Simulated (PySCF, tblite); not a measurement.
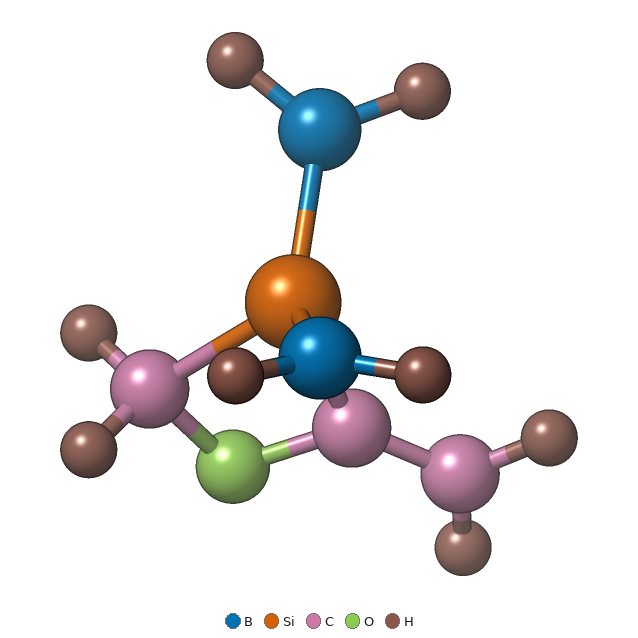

Rendered structure (ball-and-stick style). Every bond is drawn as one stick, whatever its order.

The geometry was computed by an optimisation with GFN2-xTB. A GFN2-xTB frequency run at this geometry shows a minimum.

Question: Give the formula.

Answer: C3H8B2OSi, 15 atoms: 3 carbon, 8 hydrogen, 2 boron, 1 oxygen and 1 silicon.

Question: Does it have rings?

Answer: Independent rings (smallest set): 1 of 4 members.

The parts below concern this one geometry. Atoms keep their numbers from picture to picture.

Symmetry

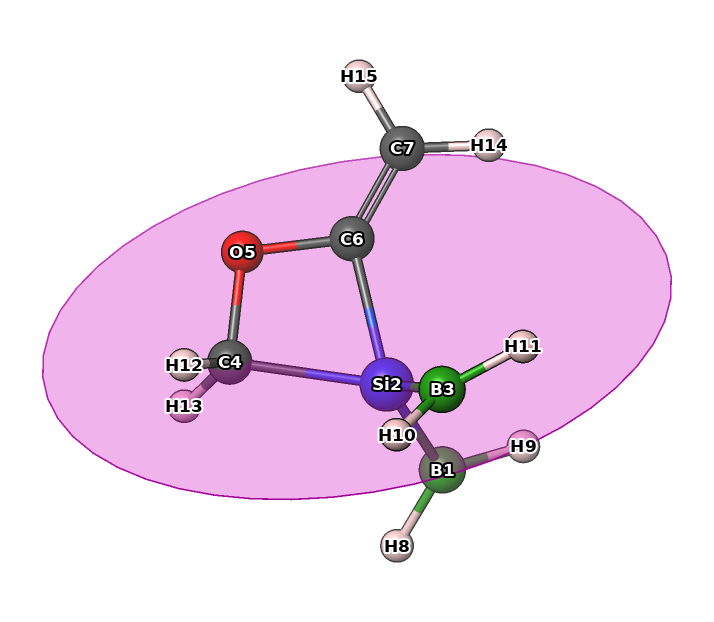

A disc through the centre of mass is drawn in. Atoms fade into the background with distance from the viewer. A GFN2-xTB frequency run at this geometry shows a minimum.

Question: Is the plane of the disc a mirror plane of the structure?

Answer: No. The point group is Cs, with 1 mirror plane, and this plane isn't one of its mirror planes.

Ring current

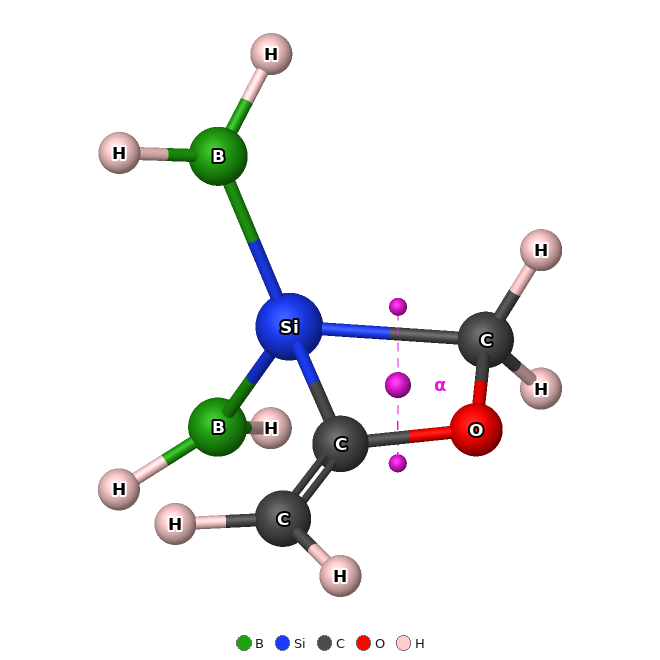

The small points mark where nucleus-independent chemical shifts (NICS) were computed: at the centre of each lettered ring and 1 Å above and below it. A GFN2-xTB frequency run at this geometry shows a minimum. Level of theory: GIAO PBE0/pcSseg-1 NMR shielding, non-relativistic, gas phase (PySCF 2.14.0).

Give NICS(0), NICS(1) and the out-of-plane component NICS(1)zz for each ring (means of the two sides).

```tsv
ring	members	NICS(0)	NICS(1)	NICS(1)zz
α	C2OSi	−3.1	−1.7	3.3
```

Values in ppm.

Charges

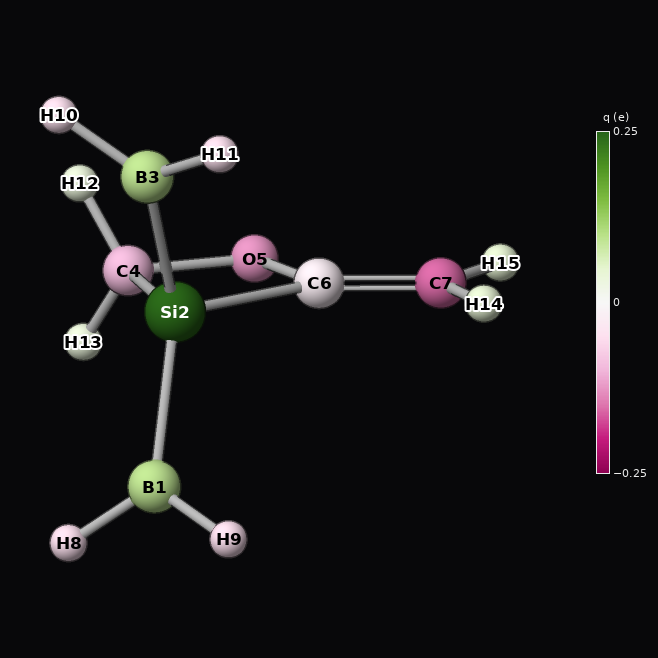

Atoms are coloured by their Hirshfeld charges. A GFN2-xTB frequency run at this geometry shows a minimum. Properties computed with PBE0/pcSseg-1, gas phase (PySCF 2.14.0).

Give the Hirshfeld charges atom by atom.

```tsv
atom	value (e)
B1	0.09
Si2	0.24
B3	0.09
C4	−0.09
O5	−0.12
C6	−0.02
C7	−0.15
H8	−0.05
H9	−0.05
H10	−0.05
H11	−0.05
H12	0.04
H13	0.04
H14	0.04
H15	0.04
```

Electronic properties

A GFN2-xTB frequency run at this geometry shows a minimum. Level of theory: PBE0/pcSseg-1, gas phase (PySCF 2.14.0).

Computed properties:

- dipole moment: 2.44 D
- HOMO energy (Kohn–Sham orbital): −6.40 eV
- LUMO energy (Kohn–Sham orbital): −3.04 eV
- HOMO–LUMO gap: 3.36 eV

The geometry is semi-empirical. Around B, Si such bond lengths and angles can be off by a tenth of an ångström or more and by several degrees, and values that hang on the shape move with them.

Wall times with 15 atoms in the input: PBE0/pcSseg-1 NMR shielding in PySCF, 44 s, on one thread of Arm Neoverse N1. The hosts were shared with other jobs.
